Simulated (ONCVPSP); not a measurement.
# Pseudopotential generation for Au

System: gold (Au, Z = 79), core [Xe] 4f14, reference valence 5d9 6s2, valence charge 11.
Method: ONCV potential, PBE, scalar-relativistic, made with ONCVPSP 4.0.1.

Key numbers:

- outcome: generated, with a ghost state
- cutoffs needed: 21 Ha and 24 Ha (the cutoffs at which the residual kinetic energy of the hardest occupied pseudo-wave falls to 1 and 0.1 mHa per electron); the channels without a valence shell are harder: p needs 41 Ha for 1 mHa
- ghost test: GHOST(-) flagged for s at -29.3 eV, p at -9.6 eV; no localised positive-energy state flagged
- largest excitation error: -85 meV (all-electron minus pseudo) for 5d10 6s0, out of 4 test configurations
- rms error of d²Exc/dni dnj: 4.73 mHa without and 0.85 mHa with the model core
- range over which the phases arctan(r R′/R) at the test radius agree within 0.05 rad (a looser test near the poles than one of phase shifts): s: between about -0.9 and 3.2 Ha; p: between about -0.1 and 3.2 Ha; d: up to about 3.4 Ha; f: not judged, local potential alone
- hardware: 1 CPU thread, shared host
- wall time: 2.5 s

Notes:

The potential has a bound ghost state, so it can't be used as it stands.

Input:
```
# ATOM AND REFERENCE CONFIGURATION
# atsym  z   nc   nv     iexc    psfile
  Au 79.00   12    2        4      upf
#
#   n    l    f
    1    0    2.00
    2    0    2.00
    2    1    6.00
    3    0    2.00
    3    1    6.00
    3    2   10.00
    4    0    2.00
    4    1    6.00
    4    2   10.00
    4    3   14.00
    5    0    2.00
    5    1    6.00
    5    2    9.00
    6    0    2.00
#
# PSEUDOPOTENTIAL AND OPTIMIZATION
# lmax
    2
#
#   l,   rc,      ep,       ncon, nbas, qcut
    0    2.30    0.00    3    8    3.00
    1    2.05    0.16    4    8    3.40
    2    1.60    0.00    4    8   10.60
#
# LOCAL POTENTIAL
# lloc, lpopt,  rc(5),   dvloc0
    2    5    1.60    0.00
#
# VANDERBILT-KLEINMAN-BYLANDER PROJECTORs
# l, nproj, debl
    0    2    1.70
    1    1    1.50
    2    0    2.50
#
# MODEL CORE CHARGE
# icmod, fcfact, rcfact
    2    0.35    0.85
#
# LOG DERIVATIVE ANALYSIS
# epsh1, epsh2, depsh
   -2.00    5.00    0.02
#
# OUTPUT GRID
# rlmax, drl
    6.00    0.01
#
# TEST CONFIGURATIONS
# ncnf
    4
# nvcnf
#   n    l    f
    2
    5    2   10.00
    6    0    1.00
#
    2
    5    2   10.00
    6    0    0.00
#
    2
    5    2    9.00
    6    0    0.00
#
    2
    5    2   10.00
    6    0    0.50
#
```

Launched with:
```bash
oncvpsp.x < Au.dat > Au.out
```

Log (extracts):
```
ONCVPSP  (Optimized Norm-Conservinng Vanderbilt PSeudopotential)
scalar-relativistic version 4.0.1

#   n    l    f        energy (Ha)
    1    0    2.00    -2.9690351E+03
    2    0    2.00    -5.2393611E+02
    2    1    6.00    -4.5288139E+02
    3    0    2.00    -1.2374751E+02
    3    1    6.00    -1.0314236E+02
    3    2   10.00    -8.1156300E+01
    4    0    2.00    -2.6946806E+01
    4    1    6.00    -2.0191930E+01
    4    2   10.00    -1.2088500E+01
    4    3   14.00    -3.0929192E+00
    5    0    2.00    -4.0899030E+00
    5    1    6.00    -2.2980082E+00
    5    2    9.00    -3.2888943E-01
    6    0    2.00    -2.4486425E-01

Reference configufation results
  iterations    26
  all-electron total energy (Ha)   -1.90118083D+04

Begin loop to  construct optimized pseudo wave functions
and semi-local pseudopoentials for all angular momenta

   Wellstate for l =  0  n =  8
     eigenvalue =   1.4551
     asymptotic potential =   1.9551
     half-point radius =  4.9992

Calculating optimized projector #   1

 for l=   0

    Fraction of norm inside rc  0.368974
    Optimizing pswf for qcut=   2.99 a_B^-1,  ecut=   4.48 Ha
    Residual kinetic energy error=  7.43D-04 Ha

    Energy error per electron        Cutoff
         Ha          eV             Ha
         0.01000     0.27211        2.80
         0.00100     0.02721        4.28
         0.00010     0.00272       23.04
         0.00001     0.00027       47.59

Calculating optimized projector #   2

 for l=   0

    Fraction of norm inside rc  0.120598
    Optimizing pswf for qcut=   2.99 a_B^-1,  ecut=   4.48 Ha
    Residual kinetic energy error=  5.14D-03 Ha

    Energy error per electron        Cutoff
         Ha          eV             Ha
         0.01000     0.27211        4.11
         0.00100     0.02721        7.15
         0.00010     0.00272       18.06
         0.00001     0.00027       38.82

   Wellstate for l =  1  n =  6
     eigenvalue =   0.1600
     asymptotic potential =   0.6600
     half-point radius =  3.6720

Calculating optimized projector #   1

 for l=   1

    Fraction of norm inside rc  0.171836
    Optimizing pswf for qcut=   3.39 a_B^-1,  ecut=   5.76 Ha
    Residual kinetic energy error=  5.91D-03 Ha

    Energy error per electron        Cutoff
         Ha          eV             Ha
         0.01000     0.27211        2.89
         0.00100     0.02721       40.82
         0.00010     0.00272       49.81
         0.00001     0.00027       70.67

Calculating optimized projector #   1

 for l=   2

    Fraction of norm inside rc  0.606374
    Optimizing pswf for qcut=  10.60 a_B^-1,  ecut=  56.22 Ha
    Residual kinetic energy error=  1.15D-08 Ha

    Energy error per electron        Cutoff
         Ha          eV             Ha
         0.01000     0.27211       16.14
         0.00100     0.02721       20.63
         0.00010     0.00272       24.29
         0.00001     0.00027       35.30

Construct Vanderbilt / Kleinmman-Bylander projectors

B matrix Hermiticity error, ll=   0
   1   2   -1.0529E-04

  Orthonormal projector coefficients  6.6017E+00  7.9923E-01

Model core correction analysis
  based on d2Exc/dn_idn_j

d2excae - all-electron derivatives

   -1.756442D-02   -9.406584D-03
   -9.405705D-03   -2.354650D-02

d2excps - pseudofunction derivatives with no core correction

   -2.675239D-02   -1.097628D-02
   -1.097522D-02   -2.405838D-02

rms 2nd derivative error    4.733076E-03

amplitude prefactor, scale prefactor
    5.1992    1.3247

d2excps - pseudofunction derivatives with core correction

   -1.884123D-02   -1.019444D-02
   -1.019354D-02   -2.368995D-02

rms 2nd derivative error    8.503250E-04

Pseudoatom total energy  -33.720624

Diagnostic tests using Vanderbilt-Kleinman-Bylander pseudopotentials
  1 or more projectors used as specified by nproj input data

   l    rcore       rmatch      e in        delta e   norm test  slope test

   0   2.3100407   2.3801786  -0.2448643   0.0000408   1.0000872   1.0013612
   0   2.3100407   2.3801786   1.4551357  -0.0000097   1.0002662   1.0002662

   1   2.0618544   2.1244568   0.1600000   0.0000062   0.9999993   0.9999993

   2   1.6037727   1.6524667  -0.3288894  -0.0000030   0.9999998   1.0000108

 Testing for bound ghosts
   n   l    E NL Schr. Eq   E Basis Diag.   E Cutoff

       0                       -1.076865     48.86  WARNING - GHOST(-)
   1   0       -0.244823       -0.242193     48.86

       1                       -0.351843     51.51  WARNING - GHOST(-)
   2   1       -0.039779        0.011688     51.51

 Testing for highly-localized positive-energy ghosts
       l    <radius>/rc     E Basis Diag.   E Cutoff

Test configuration 0

   n   l     f        eae           eps        diff
   1   0  2.0000-2969.03513979
   2   0  2.0000 -523.93611474
   2   1  6.0000 -452.88139044
   3   0  2.0000 -123.74750593
   3   1  6.0000 -103.14235929
   3   2 10.0000  -81.15630012
   4   0  2.0000  -26.94680626
   4   1  6.0000  -20.19192958
   4   2 10.0000  -12.08849964
   4   3 14.0000   -3.09291923
   5   0  2.0000   -4.08990304
   5   1  6.0000   -2.29800824
   5   2  9.0000   -0.32888943   -0.32889238   -2.96D-06
   6   0  2.0000   -0.24486425   -0.24482341    4.08D-05

    Total energies and differences
      AE_ref= -1.90118083D+04  AE_tst= -1.90118083D+04  dif=  0.00D+00
      PS_ref= -3.37206237D+01  PS_tst= -3.37206237D+01  dif= -2.84D-14
      PSP excitation error=  2.84D-14

Test configuration 1

   n   l     f        eae           eps        diff
   1   0  2.0000-2968.92589778
   2   0  2.0000 -523.82239757
   2   1  6.0000 -452.76777819
   3   0  2.0000 -123.63495332
   3   1  6.0000 -103.02982059
   3   2 10.0000  -81.04334170
   4   0  2.0000  -26.83501075
   4   1  6.0000  -20.08010982
   4   2 10.0000  -11.97652401
   4   3 14.0000   -2.98117312
   5   0  2.0000   -3.98249004
   5   1  6.0000   -2.19696170
   5   2 10.0000   -0.25273410   -0.25136426    1.37D-03
   6   0  1.0000   -0.21176012   -0.21291512   -1.15D-03

    Total energies and differences
      AE_ref= -1.90118083D+04  AE_tst= -1.90118705D+04  dif= -6.22D-02
      PS_ref= -3.37206237D+01  PS_tst= -3.37813346D+01  dif= -6.07D-02
      PSP excitation error= -1.50D-03

Test configuration 2

   n   l     f        eae           eps        diff
   1   0  2.0000-2969.23845579
   2   0  2.0000 -524.13205489
   2   1  6.0000 -453.07748944
   3   0  2.0000 -123.94533868
   3   1  6.0000 -103.34021348
   3   2 10.0000  -81.35347159
   4   0  2.0000  -27.14592613
   4   1  6.0000  -20.39101133
   4   2 10.0000  -12.28732625
   4   3 14.0000   -3.29206627
   5   0  2.0000   -4.29519845
   5   1  6.0000   -2.51159431
   5   2 10.0000   -0.56330305   -0.56106168    2.24D-03

    Total energies and differences
      AE_ref= -1.90118083D+04  AE_tst= -1.90115247D+04  dif=  2.84D-01
      PS_ref= -3.37206237D+01  PS_tst= -3.34339528D+01  dif=  2.87D-01
      PSP excitation error= -3.11D-03

Test configuration 3

   n   l     f        eae           eps        diff
   1   0  2.0000-2969.72618425
   2   0  2.0000 -524.62115712
   2   1  6.0000 -453.56656093
   3   0  2.0000 -124.43344283
   3   1  6.0000 -103.82830940
   3   2 10.0000  -81.84179869
   4   0  2.0000  -27.63340372
   4   1  6.0000  -20.87845512
   4   2 10.0000  -12.77477372
   4   3 14.0000   -3.77917787
   5   0  2.0000   -4.77767282
   5   1  6.0000   -2.98759060
   5   2  9.0000   -1.00452237   -1.00317915    1.34D-03

    Total energies and differences
      AE_ref= -1.90118083D+04  AE_tst= -1.90107453D+04  dif=  1.06D+00
      PS_ref= -3.37206237D+01  PS_tst= -3.26564805D+01  dif=  1.06D+00
      PSP excitation error= -1.19D-03

Test configuration 4

   n   l     f        eae           eps        diff
   1   0  2.0000-2969.07622822
   2   0  2.0000 -523.97139902
   2   1  6.0000 -452.91680360
   3   0  2.0000 -123.78431992
   3   1  6.0000 -103.17919078
   3   2 10.0000  -81.19258655
   4   0  2.0000  -26.98464246
   4   1  6.0000  -20.22973741
   4   2 10.0000  -12.12610851
   4   3 14.0000   -3.13081005
   5   0  2.0000   -4.13307867
   5   1  6.0000   -2.34855762
   5   2 10.0000   -0.40282954   -0.40105951    1.77D-03
   6   0  0.5000   -0.34454475   -0.34602422   -1.48D-03

    Total energies and differences
      AE_ref= -1.90118083D+04  AE_tst= -1.90117318D+04  dif=  7.64D-02
      PS_ref= -3.37206237D+01  PS_tst= -3.36419770D+01  dif=  7.86D-02
      PSP excitation error= -2.22D-03
```

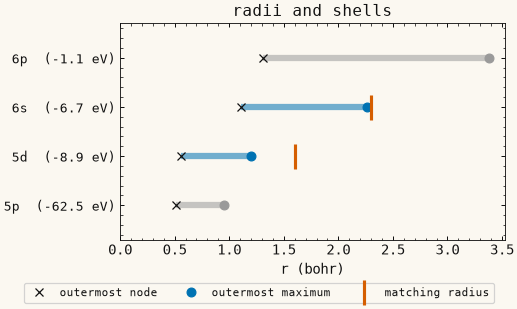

Outer shells of the all-electron reference atom: each bar runs from the outermost node (or the nucleus) to the outermost maximum of u(r); the tick is the radius chosen for the pseudo-wave. Shells without a tick have no pseudo-wave of their own. Levels, nodes and maxima are from ld1.x, scalar-relativistic.

- Radii against the shells: 5d: 1.60 bohr, outside the maximum; 6s: 2.30 bohr, outside the maximum.

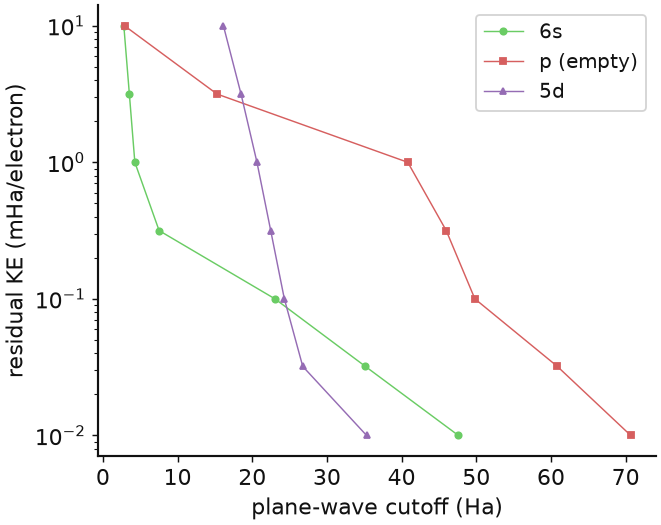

Residual kinetic energy of the pseudo-waves (the first of each channel, and further valence shells) beyond the plane-wave cutoff, as the generator prints it.

- Cutoffs for 1 mHa per electron: p (empty): 41 Ha; 5d: 21 Ha; 6s: 4.3 Ha.
- Cutoffs for the occupied states: 21 Ha for 1 mHa and 24 Ha for 0.1 mHa per electron. The first is set by 5d.
- Hardest wave at 1 mHa per electron: p (empty), with rc = 2.05 bohr and qcut = 3.4 1/bohr. The optimisation minimises, but can't always remove, the kinetic energy above qcut²/2 = 5.8 Ha, and a larger rc would as a rule soften the wave at some cost in transferability. The potential isn't sound: its ghost test gives GHOST(-) flagged for s at -29.3 eV, p at -9.6 eV; no localised positive-energy state flagged.

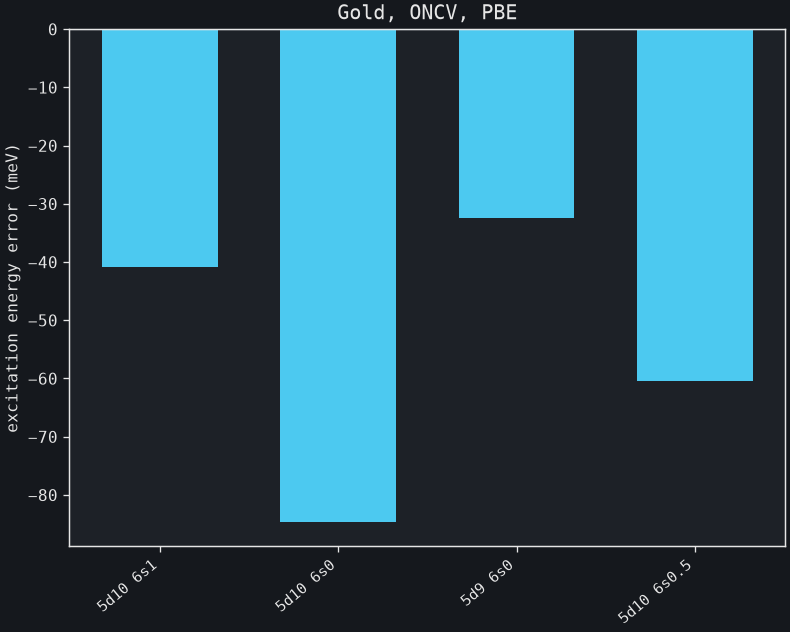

Errors, all-electron minus pseudo, of the energies of valence configurations relative to the unpolarised reference 5d9 6s2.

- Worst configuration: 5d10 6s0 (charge +1): the error is -85 meV on an all-electron energy of +7.72 eV relative to the reference, or 1.1 %.
- Configurations within 10 meV and within 50 meV: 0 and 2 of 4.

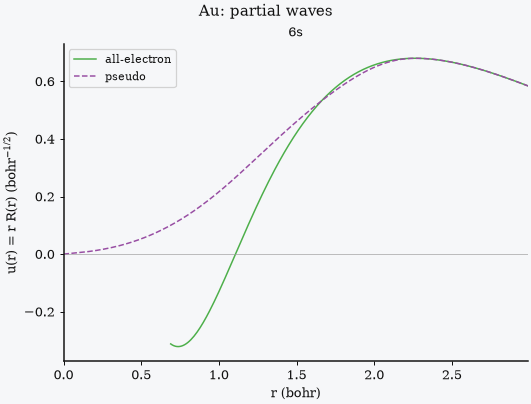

Partial waves u(r) = r R(r), all-electron (solid) and pseudo (dashed). The innermost oscillations of some all-electron curves aren't drawn. Reference configuration 5d9 6s2.

- Matching radii: 6s at 2.30 bohr. The curves merge smoothly, so the plot gives these only roughly.
- Nodes of the pseudo-waves: 6s has no node.

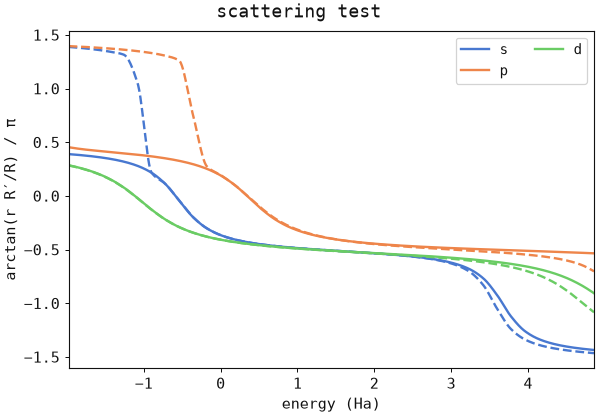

Unwrapped phase arctan(r R′/R) in units of π against energy, all-electron (solid) and pseudo (dashed); the pseudo phase is matched to the all-electron one at the reference energy. Here R(r) is the radial function. A near-vertical step is a level narrower than the spacing of the points behind the curves. Not drawn: f: not judged.

- Ghost states: Going away from the reference energies, the phases part by more than π/2 in: s at about -1.0 Ha (below its reference energy, pseudo phase higher, at the flagged ghost); p at about -0.4 Ha (below its reference energy, pseudo phase higher, at the flagged ghost). Such a step is either a state that only one of the two atoms has or an ordinary level shifted in energy. The separate test gives: GHOST(-) flagged for s at -29.3 eV, p at -9.6 eV; no localised positive-energy state flagged.
- Range over which the phases agree within 0.05 rad: s: between about -0.9 and 3.2 Ha; p: between about -0.1 and 3.2 Ha; d: up to about 3.4 Ha.
